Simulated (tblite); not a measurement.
**Geometry relaxation of C5H10O2SSi (part 1 of 4)**

- system: C5H10O2SSi
- method: GFN2-xTB geometry optimisation, gas phase (tblite 0.8.0)

It belongs to a series of runs on one base structure; here: H on Si replaced by COOH.

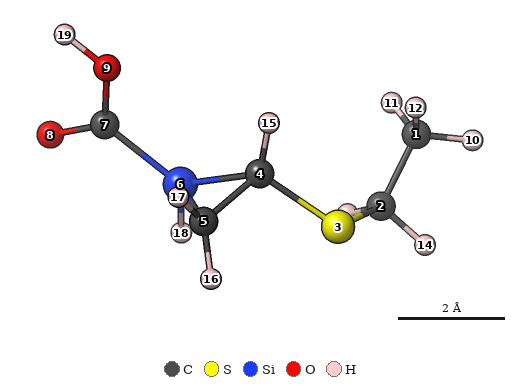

The input geometry (ball-and-stick view, seen at a tilt; atoms are numbered from 1 in the order of the input).

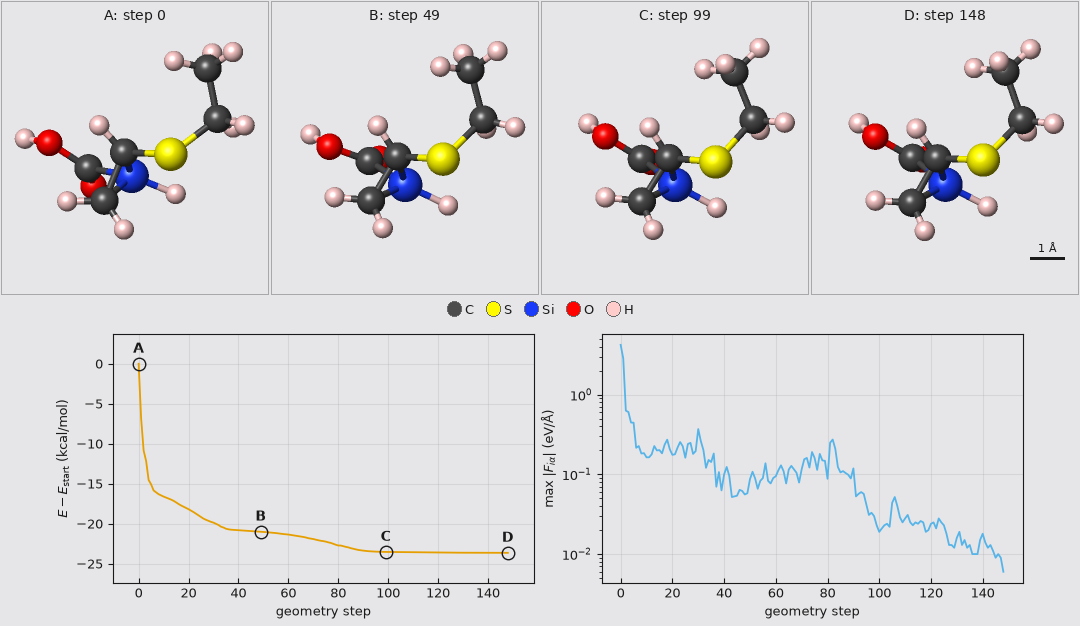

Frames of the relaxation (ball-and-stick view, seen at a tilt) above the curves, on which the letters mark them (steps are counted from 0).

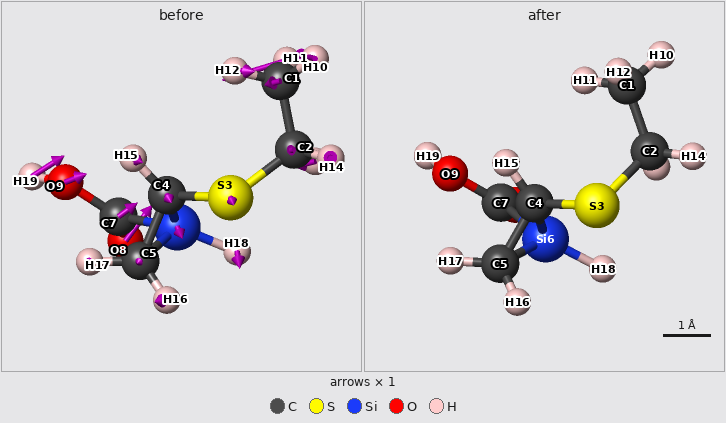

Before (left) and after (right) the relaxation, at one scale (ball-and-stick view, seen at a tilt). The pink arrows give the displacements, at true length. Over 148 geometry steps the energy falls by 23.6 kcal/mol. Largest force component: 4.2 eV/Å at the start, 0.006 eV/Å at the end. The largest move after the best rigid fit is that of H11, 1.50 Å. Largest moves by element: H 1.50 Å, O 0.98 Å, C 0.52 Å, Si 0.33 Å, S 0.25 Å. Among the contacts that change: C7–O9 1.402 → 1.338 Å, O9–H19 1.032 → 0.973 Å, C4–Si6 1.849 → 1.904 Å, C7–O8 1.257 → 1.205 Å. Among the angles that change: C2–S3–C4 114.2° → 100.1°, C7–O9–H19 120.5° → 111.1°, Si6–C7–O9 120.2° → 112.5°. (Atoms are counted from 1 in the order of the input.)

The input that produced these results follows, with the program's output.

**The input**
```
{"job": {"kind": "relax", "xc": "GFN2-xTB", "basis": "xTB"}, "charge": 0, "multiplicity": 1}
C      2.914200     1.085400    -0.493800
C      2.500000    -0.378800    -0.499500
S      1.444300    -0.843300     0.858400
C     -0.232700    -0.117300     0.786600
C     -1.244000    -1.177400     1.284700
Si    -1.413600    -0.646600    -0.534500
C     -3.023300     0.204800    -0.780600
O     -3.830200    -0.207900    -1.651400
O     -3.363200     1.311000     0.010700
H      4.020900     1.160900    -0.539800
H      2.536600     1.549500    -1.430000
H      2.596600     1.627500     0.412200
H      2.110200    -0.686900    -1.482100
H      3.456700    -0.952400    -0.378800
H     -0.339300     0.884300     1.226400
H     -0.913200    -2.225500     1.379400
H     -1.975700    -0.769500     1.996000
H     -0.985700    -1.597400    -1.564800
H     -4.268400     1.788800    -0.118900
```

The first line tells a small driver script what to run in tblite; the rest is the geometry in Å.

Launch command:
```bash
OMP_NUM_THREADS=1 python <driver script> task.json out
```

**What the program printed**
```
step      E/eV     max force
  0    -783.94925    4.823
  1    -784.24517    4.230
  2    -784.41945    0.711
  3    -784.47606    0.700
  4    -784.57897    0.523
  5    -784.60287    0.483
  6    -784.63612    0.250
  7    -784.64621    0.256
  8    -784.65635    0.209
  9    -784.66275    0.240
 10    -784.66927    0.198
 11    -784.67474    0.189
 12    -784.68015    0.183
 13    -784.68556    0.235
 14    -784.69224    0.231
 15    -784.70054    0.265
 16    -784.70955    0.245
 17    -784.71744    0.269
 18    -784.72404    0.293
 19    -784.73055    0.220
 20    -784.73765    0.190
 21    -784.74519    0.194
 22    -784.75328    0.278
 23    -784.76221    0.292
 24    -784.77153    0.239
 25    -784.78068    0.249
 26    -784.78884    0.264
 27    -784.79524    0.262
 28    -784.80073    0.219
 29    -784.80632    0.238
 30    -784.81048    0.456
 31    -784.81714    0.328
 32    -784.82335    0.259
 33    -784.83243    0.164
 34    -784.83695    0.206
 35    -784.84355    0.174
 36    -784.84673    0.194
 37    -784.84876    0.074
 38    -784.84969    0.117
 39    -784.85047    0.068
 40    -784.85156    0.116
 41    -784.85263    0.140
 42    -784.85372    0.107
 43    -784.85454    0.062
 44    -784.85525    0.058
 45    -784.85605    0.056
 46    -784.85700    0.069
 47    -784.85786    0.062
 48    -784.85859    0.066
 49    -784.85936    0.064
 50    -784.86046    0.090
 51    -784.86192    0.111
 52    -784.86337    0.090
 53    -784.86451    0.091
 54    -784.86559    0.100
 55    -784.86700    0.117
 56    -784.86897    0.148
 57    -784.87090    0.086
 58    -784.87237    0.093
 59    -784.87342    0.104
 60    -784.87501    0.114
 61    -784.87711    0.122
 62    -784.87967    0.138
 63    -784.88188    0.112
 64    -784.88383    0.083
 65    -784.88568    0.120
 66    -784.88809    0.145
 67    -784.89094    0.146
 68    -784.89479    0.148
 69    -784.89713    0.111
 70    -784.89938    0.137
 71    -784.90273    0.161
 72    -784.90606    0.164
 73    -784.90875    0.123
 74    -784.91075    0.192
 75    -784.91343    0.162
 76    -784.91738    0.159
 77    -784.92028    0.207
 78    -784.92552    0.171
 79    -784.93026    0.168
 80    -784.93449    0.120
 81    -784.93452    0.293
 82    -784.93817    0.326
 83    -784.94171    0.239
 84    -784.94445    0.133
 85    -784.94883    0.111
 86    -784.95208    0.112
 87    -784.95568    0.111
 88    -784.95841    0.108
 89    -784.96045    0.094
 90    -784.96221    0.126
 91    -784.96381    0.072
 92    -784.96526    0.075
 93    -784.96625    0.067
 94    -784.96703    0.058
 95    -784.96767    0.043
 96    -784.96830    0.035
 97    -784.96881    0.038
 98    -784.96910    0.034
 99    -784.96926    0.027
100    -784.96939    0.023
101    -784.96951    0.024
102    -784.96964    0.025
103    -784.96976    0.026
104    -784.96993    0.030
105    -784.97017    0.046
106    -784.97045    0.052
107    -784.97070    0.042
108    -784.97090    0.033
109    -784.97108    0.030
110    -784.97127    0.036
111    -784.97145    0.040
112    -784.97159    0.031
113    -784.97172    0.029
114    -784.97188    0.030
115    -784.97207    0.030
116    -784.97225    0.027
117    -784.97239    0.027
118    -784.97250    0.023
119    -784.97261    0.022
120    -784.97271    0.028
121    -784.97280    0.028
122    -784.97289    0.023
123    -784.97300    0.031
124    -784.97313    0.033
125    -784.97326    0.026
126    -784.97336    0.020
127    -784.97342    0.017
128    -784.97346    0.017
129    -784.97350    0.015
130    -784.97354    0.016
131    -784.97359    0.020
132    -784.97363    0.014
133    -784.97367    0.016
134    -784.97371    0.013
135    -784.97375    0.013
136    -784.97378    0.011
137    -784.97381    0.012
138    -784.97384    0.011
139    -784.97388    0.017
140    -784.97393    0.019
141    -784.97398    0.017
142    -784.97403    0.014
143    -784.97406    0.014
144    -784.97409    0.012
145    -784.97413    0.013
146    -784.97415    0.014
147    -784.97417    0.011
148    -784.97418    0.007
```

**Trajectory as extended XYZ (Å, eV, eV/Å), 42 of the 149 frames kept, from step=0 to step=148**
```
19
Properties=species:S:1:pos:R:3:forces:R:3 step=0 energy=-783.94925
C     2.9142    1.0854   -0.4938    0.5010   0.7050  -0.7160
C     2.5000   -0.3788   -0.4995    1.2820  -0.0260  -0.8240
S     1.4443   -0.8433    0.8584   -0.4870  -0.3920   0.8290
C    -0.2327   -0.1173    0.7866    0.7620  -0.0770   0.7200
C    -1.2440   -1.1774    1.2847   -0.2480   0.3250  -0.4520
Si   -1.4136   -0.6466   -0.5345    0.0990  -0.9630  -0.5200
C    -3.0233    0.2048   -0.7806   -4.2330   1.3850  -1.8510
O    -3.8302   -0.2079   -1.6514    2.2360   1.1110   2.3440
O    -3.3632    1.3110    0.0107   -0.3520  -0.6160  -0.7750
H     4.0209    1.1609   -0.5398   -0.6280   0.0370   0.0680
H     2.5366    1.5495   -1.4300    0.0690   0.1320   0.8700
H     2.5966    1.6275    0.4122   -0.0620  -0.2750  -0.6030
H     2.1102   -0.6869   -1.4821   -0.2440   0.1150   0.4020
H     3.4567   -0.9524   -0.3788   -1.0220  -0.0420   0.2970
H    -0.3393    0.8843    1.2264    0.3270  -0.5230  -0.0560
H    -0.9132   -2.2255    1.3794   -0.0470   0.9860   0.4950
H    -1.9757   -0.7695    1.9960    0.4820  -0.6470  -0.1570
H    -0.9857   -1.5974   -1.5648   -0.1710   0.2790   0.1490
H    -4.2684    1.7888   -0.1189    1.7340  -1.5130  -0.2170
19
Properties=species:S:1:pos:R:3:forces:R:3 step=4 energy=-784.57897
C     2.9328    1.0982   -0.5222    0.0350   0.1020  -0.1160
C     2.5303   -0.3589   -0.5172   -0.1550  -0.4390   0.1850
S     1.4502   -0.8686    0.8993    0.1260   0.0560  -0.0940
C    -0.1988   -0.1469    0.8014   -0.0820   0.0970  -0.2730
C    -1.2613   -1.1521    1.2391    0.0020  -0.0760   0.2770
Si   -1.4569   -0.6527   -0.5469    0.4480  -0.1380  -0.2330
C    -3.0793    0.2624   -0.8098   -0.0480  -0.1210  -0.2180
O    -3.8453   -0.1712   -1.6378   -0.1920   0.4250   0.0600
O    -3.3360    1.2904    0.0034    0.0560  -0.0560  -0.1440
H     4.0141    1.1780   -0.5402    0.0980   0.1160  -0.0770
H     2.5258    1.5937   -1.3947   -0.0400   0.1930  -0.0560
H     2.5853    1.6078    0.3650   -0.1170   0.0920   0.1730
H     2.0792   -0.6781   -1.4576   -0.1680   0.0550   0.1400
H     3.4095   -0.9867   -0.3444   -0.1830  -0.0460   0.0530
H    -0.2982    0.8476    1.2326    0.2860  -0.1840   0.0200
H    -0.9058   -2.1476    1.4344    0.1910  -0.1330   0.1370
H    -1.9472   -0.8198    1.9977   -0.1300   0.0920   0.1810
H    -1.0004   -1.5854   -1.5700   -0.1800   0.1540   0.0400
H    -4.2077    1.6991   -0.1520    0.0520  -0.1890  -0.0540
19
Properties=species:S:1:pos:R:3:forces:R:3 step=7 energy=-784.64621
C     2.9345    1.1021   -0.5312   -0.0930   0.0160   0.1070
C     2.5191   -0.3703   -0.5048    0.0240   0.1770  -0.0590
S     1.4631   -0.8721    0.9057   -0.1390   0.0140   0.0480
C    -0.1948   -0.1550    0.7794    0.0550   0.0060   0.0890
C    -1.2642   -1.1508    1.2451    0.0820  -0.0640   0.1070
Si   -1.4437   -0.6550   -0.5586   -0.0030  -0.0540   0.1160
C    -3.0749    0.2603   -0.8348    0.0360   0.0070  -0.0140
O    -3.8839   -0.1212   -1.6427   -0.0370   0.0970  -0.1330
O    -3.3101    1.2806   -0.0054    0.0640  -0.0260  -0.0800
H     4.0215    1.1960   -0.5493   -0.1650   0.0030  -0.0590
H     2.5179    1.6271   -1.3907    0.0480  -0.1240   0.0360
H     2.5728    1.6074    0.3610    0.0430   0.0130   0.0620
H     2.0486   -0.6727   -1.4381   -0.1270  -0.0390   0.0470
H     3.3848   -1.0099   -0.3273   -0.0130   0.0040  -0.0780
H    -0.2543    0.8230    1.2379    0.1250   0.0780  -0.0190
H    -0.8832   -2.1337    1.4684    0.0920  -0.1270   0.0180
H    -1.9497   -0.8263    2.0152    0.0000   0.1490  -0.0160
H    -1.0196   -1.5755   -1.5798   -0.0090  -0.1170  -0.2270
H    -4.1937    1.6553   -0.1700    0.0190  -0.0140   0.0540
19
Properties=species:S:1:pos:R:3:forces:R:3 step=11 energy=-784.67474
C     2.9191    1.1067   -0.5192   -0.0160  -0.0060  -0.0250
C     2.5087   -0.3603   -0.5027   -0.1160  -0.1270   0.0790
S     1.4571   -0.8747    0.9139    0.1220  -0.0650   0.0220
C    -0.1889   -0.1569    0.7885   -0.0180   0.0160  -0.0690
C    -1.2497   -1.1591    1.2638   -0.0090   0.0310  -0.0480
Si   -1.4415   -0.6798   -0.5513   -0.0300  -0.1090  -0.0220
C    -3.0700    0.2565   -0.8556    0.0490  -0.0120  -0.0130
O    -3.8933   -0.0837   -1.6689    0.1640  -0.0220  -0.0690
O    -3.2873    1.2749   -0.0187    0.0190  -0.0400   0.0230
H     4.0001    1.2035   -0.5615    0.0540  -0.0270   0.0410
H     2.5153    1.6205   -1.3857   -0.1430   0.0250  -0.0100
H     2.5736    1.6132    0.3770   -0.0150   0.0230   0.0350
H     2.0113   -0.6732   -1.4194   -0.0600   0.0650   0.0110
H     3.3693   -1.0121   -0.3391   -0.0080   0.0640  -0.0810
H    -0.2153    0.8302    1.2358   -0.0480  -0.0060  -0.0380
H    -0.8597   -2.1445    1.4888   -0.0290   0.1050   0.0710
H    -1.9443   -0.8043    2.0161    0.0680  -0.0350  -0.0230
H    -1.0339   -1.5842   -1.6168   -0.0530   0.0710   0.0720
H    -4.1803    1.6365   -0.1652    0.0700   0.0490   0.0430
19
Properties=species:S:1:pos:R:3:forces:R:3 step=14 energy=-784.69224
C     2.9032    1.1076   -0.5119   -0.0250  -0.0010  -0.0010
C     2.4857   -0.3629   -0.4926    0.0670   0.0600  -0.0500
S     1.4678   -0.8888    0.9283   -0.1110   0.0390   0.0450
C    -0.1822   -0.1596    0.7877    0.0740  -0.0270  -0.2000
C    -1.2393   -1.1577    1.2658   -0.0140   0.0170   0.0880
Si   -1.4529   -0.7146   -0.5460    0.1790   0.1460   0.0130
C    -3.0560    0.2537   -0.8713    0.0870  -0.0110   0.0430
O    -3.8671   -0.0644   -1.7050    0.1080   0.0150  -0.0450
O    -3.2652    1.2636   -0.0211   -0.0190  -0.0950   0.0200
H     3.9872    1.2020   -0.5627   -0.0610  -0.0470   0.0100
H     2.4877    1.6163   -1.3792   -0.0820   0.0230   0.0900
H     2.5734    1.6191    0.3908   -0.0310  -0.0310  -0.0600
H     1.9712   -0.6624   -1.4041   -0.0700   0.0500   0.0060
H     3.3581   -1.0031   -0.3645    0.0200  -0.0360  -0.0560
H    -0.1976    0.8361    1.2257   -0.0850  -0.1390  -0.0930
H    -0.8483   -2.1321    1.5175    0.0250  -0.0310   0.0520
H    -1.9271   -0.7942    2.0116   -0.1150   0.0320   0.1190
H    -1.0519   -1.5823   -1.6355    0.0010  -0.0430   0.0170
H    -4.1563    1.6329   -0.1535    0.0520   0.0790   0.0020
19
Properties=species:S:1:pos:R:3:forces:R:3 step=18 energy=-784.72404
C     2.8661    1.1079   -0.4981   -0.0220   0.0050   0.0120
C     2.4547   -0.3612   -0.4856   -0.0130  -0.0100  -0.0500
S     1.4730   -0.9035    0.9561    0.1140   0.0450  -0.0960
C    -0.1607   -0.1761    0.7558   -0.0690  -0.0800   0.2730
C    -1.2246   -1.1507    1.2897   -0.0550  -0.0160  -0.0180
Si   -1.4331   -0.7495   -0.5390    0.0040  -0.0190  -0.0670
C    -3.0101    0.2454   -0.8944    0.0410   0.0440   0.0010
O    -3.7805   -0.0261   -1.7811    0.0730   0.0580   0.0300
O    -3.2294    1.2221   -0.0111    0.0010  -0.0100   0.1210
H     3.9486    1.1893   -0.5649   -0.0340   0.0660  -0.0780
H     2.4157    1.6161   -1.3463    0.0330   0.0760   0.0180
H     2.5616    1.6229    0.4083   -0.0790  -0.0500   0.0630
H     1.8810   -0.6289   -1.3721   -0.0010  -0.0100   0.0000
H     3.3391   -0.9947   -0.4290   -0.0650  -0.0910  -0.0170
H    -0.1889    0.8201    1.1791   -0.0190   0.0910  -0.0790
H    -0.8250   -2.1130    1.5818   -0.0450   0.0120  -0.0230
H    -1.9178   -0.7667    2.0279    0.0240   0.0320  -0.0210
H    -1.0830   -1.5922   -1.6631    0.0730  -0.1230   0.0320
H    -4.0964    1.6479   -0.1337    0.0380  -0.0200  -0.1020
```

A run of the GFN2-xTB geometry optimisation behind this (19 atoms in its input) took 1.4 s of wall time on one thread of Arm Neoverse V1, with a peak memory of 0.18 GiB. The host was shared, so the time is rough.
